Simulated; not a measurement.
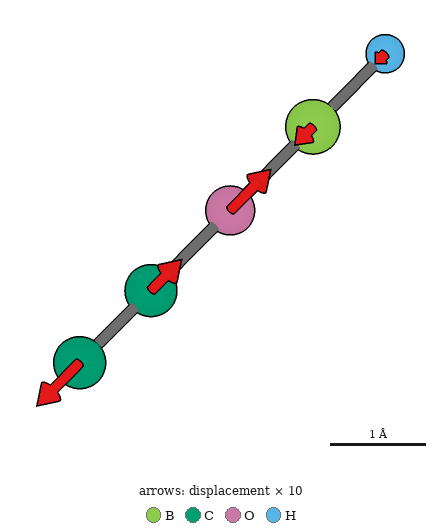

A relaxation of C2HBO. The starting structure is drawn; red arrows show the displacements, magnified 10 times. The two geometries are superimposed by the best rigid fit.

The picture is a ball-and-stick view, seen from a free direction.



Theory: RKS PBE-D4/def2-SVP.

Input file:
```yaml
crystal:
  periodic: [false, false, false]
  atoms:
    - {symbol: B, position_ang: [-0.720043, 1.025848, -0.398259]}
    - {symbol: C, position_ang: [1.349992, -1.923350, 0.746610]}
    - {symbol: C, position_ang: [0.717230, -1.021932, 0.396847]}
    - {symbol: O, position_ang: [0.014117, -0.020280, 0.008174]}
    - {symbol: H, position_ang: [-1.361296, 1.939714, -0.753372]}
basis:
  gaussian: {orbitals: def2-SVP}
hamiltonian: {xc: pbe, dispersion: d4}
relax: {f_tol: 0.03, max_steps: 250}
```

Launched with:
```bash
dft run in.yaml --threads 2 --pin off --events-out ev --progress --plain --max-ram 4352MiB
```

### Describe the change and its energy.

The energy falls by 23.5 kcal/mol in 3 geometry steps. Largest force component: 10 eV/Å at the start, 0.02 eV/Å at the end. The largest move after the best rigid fit is that of C2, 0.071 Å. Largest moves by element: C 0.071 Å, O 0.067 Å, B 0.031 Å, H 0.017 Å. Near-neighbour distances that change, for instance: C2–C3 1.156 → 1.278 Å, B1–O4 1.341 → 1.243 Å, C3–O4 1.284 → 1.300 Å, B1–H5 1.172 → 1.185 Å. The run took 3 s on 2 threads of Intel Xeon Platinum 8223CL @ 3.00GHz, with other jobs on the host.
